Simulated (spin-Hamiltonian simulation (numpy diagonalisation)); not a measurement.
# Zeeman diagram of a phosphorus-centred radical

Levels of a spin Hamiltonian for a phosphorus-centred radical with the field along z. Spin S = 1/2; g = 1.9979, 1.9988 and 1.9948 along x, y and z; A⊥(³¹P) = 945 MHz and A∥(³¹P) = 1262 MHz.

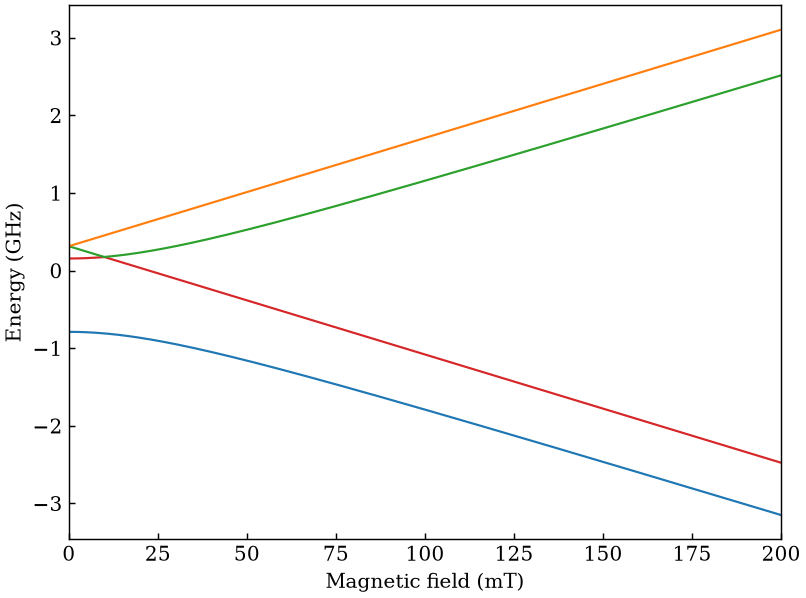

The diagram has 4 levels: 2S + 1 = 2 for the electron spin times 2I + 1 = 2 for the ³¹P nucleus. At zero field they fall into three groups between 0 and 1100 MHz above the lowest. The splitting comes from the hyperfine coupling alone. Towards strong fields the slopes approach ±g μ_B/2h = ±14.0 GHz/T. Within each bundle neighbouring levels end up about |A|/2 = 631 MHz apart, with A the hyperfine coupling along z.

Values given without a source come from calculations.
